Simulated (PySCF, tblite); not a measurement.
# CH7O4PSi2, a cluster model of a defect: infrared bands, NMR shifts and core binding energies, part 2 of 2

tblite 0.8.0 and PySCF 2.14.0. Atoms count from 0, parts from 1.

## 6. Shielding tensors: HF/def2-SVP in water

The job: settings as JSON, then the geometry in Å.

```
{"job": {"kind": "nmr", "xc": "HF", "basis": "def2-SVP", "pop": false, "solvent": "water"}, "charge": 0, "multiplicity": 1}
Si    -0.484876     1.385619     1.330679
C     -1.513458    -0.218222     1.270467
Si    -0.467664    -1.779378     0.892302
O     -0.254947     1.593027    -0.341531
P      1.124041     1.034127    -0.829810
O      1.805397     0.149562     0.108922
O      0.766140     0.382058    -2.246721
O      1.959659     2.313245    -1.241775
H     -2.031609    -0.370962     2.218466
H     -2.289869    -0.137161     0.502581
H     -1.335832    -2.933813     1.178041
H      0.714594    -1.837234     1.738820
H     -0.158269    -1.868030    -0.544783
H      0.670265    -0.563723    -2.152154
H      1.496431     2.850886    -1.883504
```

Level: GIAO HF/def2-SVP NMR shielding, non-relativistic, IEF-PCM water.

The log of the run:

```text
final grid: 129424 points
cycle   1  E = -1259.3644438934  dE =  1.549e+00  |g| = 9.361e-01  |ddm| = 3.984e+00
cycle   2  E = -1259.5093739615  dE = -1.449e-01  |g| = 5.026e-01  |ddm| = 1.182e+00
cycle   3  E = -1259.5574734478  dE = -4.810e-02  |g| = 7.834e-02  |ddm| = 4.313e-01
cycle   4  E = -1259.5595847868  dE = -2.111e-03  |g| = 2.442e-02  |ddm| = 1.431e-01
cycle   5  E = -1259.5597853816  dE = -2.006e-04  |g| = 7.338e-03  |ddm| = 4.433e-02
cycle   6  E = -1259.5598125198  dE = -2.714e-05  |g| = 2.176e-03  |ddm| = 1.929e-02
cycle   7  E = -1259.5598171558  dE = -4.636e-06  |g| = 7.628e-04  |ddm| = 9.997e-03
cycle   8  E = -1259.5598176140  dE = -4.582e-07  |g| = 3.040e-04  |ddm| = 2.660e-03
cycle   9  E = -1259.5598176970  dE = -8.299e-08  |g| = 1.146e-04  |ddm| = 9.967e-04
cycle  10  E = -1259.5598177146  dE = -1.757e-08  |g| = 5.138e-05  |ddm| = 3.826e-04
cycle  11  E = -1259.5598177202  dE = -5.577e-09  |g| = 2.092e-05  |ddm| = 2.436e-04
cycle  12  E = -1259.5598177212  dE = -9.982e-10  |g| = 7.615e-06  |ddm| = 1.209e-04
converged SCF energy = -1259.5598177212

GIAO shielding tensors (ppm)
atom      isotropic    diamagn.    paramagn.     s11        s22        s33       span
  0 Si      65.259     877.131    -811.873   -641.088    332.247    504.617   1145.705
  1 C      170.292     255.363     -85.071    120.512    177.362    213.001     92.489
  2 Si     516.364     878.355    -361.991    492.732    517.881    538.478     45.745
  3 O      165.235     406.267    -241.033     26.676    149.504    319.524    292.849
  4 P      447.295     966.432    -519.137    396.955    414.078    530.852    133.897
  5 O      234.765     400.199    -165.434    196.948    233.826    273.519     76.571
  6 O      262.253     393.938    -131.685    215.829    244.750    326.179    110.351
  7 O      271.285     386.669    -115.384    233.804    256.170    323.880     90.077
  8 H       30.407      31.815      -1.409     27.741     28.044     35.436      7.695
  9 H       31.410      33.921      -2.511     27.564     29.499     37.167      9.603
 10 H       28.605      30.300      -1.695     24.922     26.257     34.637      9.715
 11 H       28.656      31.390      -2.734     25.346     27.780     32.843      7.498
 12 H       28.635      34.031      -5.396     24.197     29.594     32.114      7.917
 13 H       27.814      34.183      -6.369     19.038     23.786     40.618     21.580
 14 H       27.532      28.061      -0.529     19.376     22.165     41.055     21.680
```

Wall time 31 s (1 thread of Intel Xeon at 2.50GHz, shared host); peak memory 0.89 GiB.

In short: σ C1 170.3, Si0 65.3, Si2 516.4, O3 165.2, H14 27.53, H13 27.81 ppm.

## 7. Nuclear shieldings: HF/6-31G in cyclohexane

The job, as its differences from that of step 6:

```diff
@@ -1,2 +1,2 @@
-{"job": {"kind": "nmr", "xc": "HF", "basis": "def2-SVP", "pop": false, "solvent": "water"}, "charge": 0, "multiplicity": 1}
+{"job": {"kind": "nmr", "xc": "HF", "basis": "6-31G", "pop": false, "solvent": "cyclohexane"}, "charge": 0, "multiplicity": 1}
 Si    -0.484876     1.385619     1.330679
```

Level: GIAO HF/6-31G NMR shielding, non-relativistic, IEF-PCM cyclohexane.

The log of the run:

```text
final grid: 129424 points
cycle   1  E = -1259.4429475061  dE =  2.024e+00  |g| = 8.735e-01  |ddm| = 3.883e+00
cycle   2  E = -1259.5873934176  dE = -1.444e-01  |g| = 4.983e-01  |ddm| = 1.557e+00
cycle   3  E = -1259.6346754652  dE = -4.728e-02  |g| = 7.468e-02  |ddm| = 4.754e-01
cycle   4  E = -1259.6364084531  dE = -1.733e-03  |g| = 3.122e-02  |ddm| = 1.277e-01
cycle   5  E = -1259.6366892254  dE = -2.808e-04  |g| = 7.666e-03  |ddm| = 4.411e-02
cycle   6  E = -1259.6367197305  dE = -3.051e-05  |g| = 2.126e-03  |ddm| = 1.940e-02
cycle   7  E = -1259.6367230201  dE = -3.290e-06  |g| = 9.303e-04  |ddm| = 7.506e-03
cycle   8  E = -1259.6367233531  dE = -3.330e-07  |g| = 2.331e-04  |ddm| = 1.872e-03
cycle   9  E = -1259.6367233990  dE = -4.593e-08  |g| = 6.390e-05  |ddm| = 8.314e-04
cycle  10  E = -1259.6367234038  dE = -4.820e-09  |g| = 2.928e-05  |ddm| = 2.118e-04
cycle  11  E = -1259.6367234048  dE = -9.668e-10  |g| = 1.289e-05  |ddm| = 8.285e-05
converged SCF energy = -1259.6367234048

GIAO shielding tensors (ppm)
atom      isotropic    diamagn.    paramagn.     s11        s22        s33       span
  0 Si      21.108     873.335    -852.227   -787.549    329.334    521.538   1309.087
  1 C      171.762     261.180     -89.418    111.953    182.135    221.198    109.244
  2 Si     546.021     877.766    -331.745    522.685    549.600    565.779     43.094
  3 O      160.270     419.583    -259.313      4.485    147.566    328.760    324.275
  4 P      426.109     960.766    -534.657    369.921    378.978    529.427    159.505
  5 O      230.941     401.101    -170.160    176.466    253.347    263.009     86.543
  6 O      250.180     406.454    -156.275    199.872    232.431    318.235    118.363
  7 O      265.863     402.589    -136.726    228.890    250.648    318.051     89.161
  8 H       31.131      32.344      -1.213     27.453     29.115     36.824      9.370
  9 H       32.135      32.847      -0.712     28.141     28.820     39.443     11.302
 10 H       29.698      29.856      -0.158     25.488     27.006     36.601     11.112
 11 H       29.601      28.980       0.621     25.908     28.693     34.204      8.296
 12 H       30.321      30.828      -0.507     25.414     31.850     33.700      8.286
 13 H       29.673      30.920      -1.247     20.812     26.029     42.178     21.366
 14 H       29.608      30.548      -0.939     21.413     24.488     42.925     21.512
```

Wall time 19 s (1 thread of Intel Xeon at 2.50GHz, shared host); peak memory 0.7 GiB.

In short: σ C1 171.8, Si0 21.1, Si2 546.0, O3 160.3, H11 29.60, H14 29.61 ppm.

## 8. Comparing the runs: NMR shifts

Isotropic shieldings (ppm) of some atoms, chosen among heavy atoms and hydrogens apart, with basis size and wall time:

| run | H12 | H14 | Si0 | Si2 | O3 | O5 | P4 | functions | time |
| --- | --- | --- | --- | --- | --- | --- | --- | --- | --- |
| PBE0/pcSseg-1 | 28.04 | 28.15 | -103.0 | 434.3 | 91.2 | 152.9 | 337.1 | 192 | 1.7 min |
| HF/def2-SVP in water | 28.64 | 27.53 | 65.3 | 516.4 | 165.2 | 234.8 | 447.3 | 159 | 31 s |
| HF/6-31G in cyclohexane | 30.32 | 29.61 | 21.1 | 546.0 | 160.3 | 230.9 | 426.1 | 98 | 19 s |

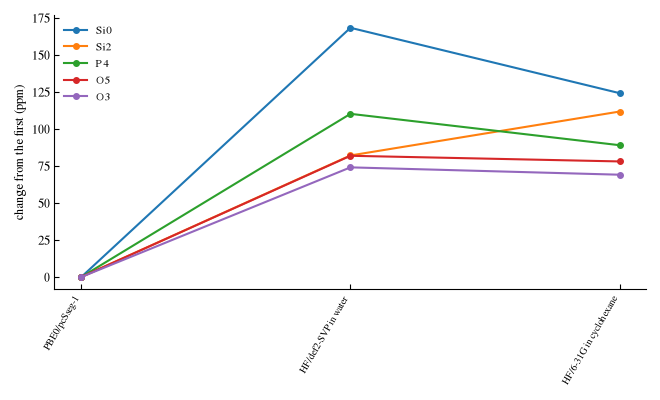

How five of the tabulated atoms move from run to run.

## 9. What came out

The summary covers parts 1 to 2.

| quantity | value |
| --- | --- |
| strongest single infrared mode (GFN2-xTB) | 909 cm⁻¹ |
| ¹³C shifts against TMS (PBE0/pcSseg-1) | 40.6 ppm |
| ¹H shifts against TMS (PBE0/pcSseg-1) | 4.16, 4.08, 3.93, 3.67, 3.56, 2.24, 1.11 ppm |
| ²⁹Si shifts against TMS (PBE0/pcSseg-1) | 452.2, -85.1 ppm |
| ¹⁷O shifts against H2O (PBE0/pcSseg-1) | 244.9, 183.2, 123.7, 105.1 ppm |
| ³¹P shifts against H3PO4 (PBE0/pcSseg-1) | -18.7 ppm |
| Si2p binding energies, SCAN/pcX-2 | Si0 108.00, Si2 106.92 eV |
| C1s binding energies, SCAN/pcX-2 | C1 289.75 eV |
| O1s binding energies, SCAN/pcX-2 (standing for 1 of 4 atoms) | O3 538.79 eV |
| range of the shielding of Si0 | -103.0 to 65.3 ppm |

In words: No mode is imaginary at GFN2-xTB; the softest lies at 20 cm⁻¹. At PBE0/pcSseg-1: The widest tensor belongs to Si0: span 1302 ppm, with a paramagnetic part of -981 ppm. The Si2p levels kept as sound span 1.09 eV, from Si2 (silicon bonded to C, 3 H) up to Si0 (silicon bonded to C, O). Across the 3 runs the shielding of Si0 moves most, between -103.0 (PBE0/pcSseg-1) and 65.3 ppm (HF/def2-SVP in water). A capped cluster stands for the solid here, so long-range fields and strain are missing, and bands or shifts of the capping hydrogens have no counterpart in it.
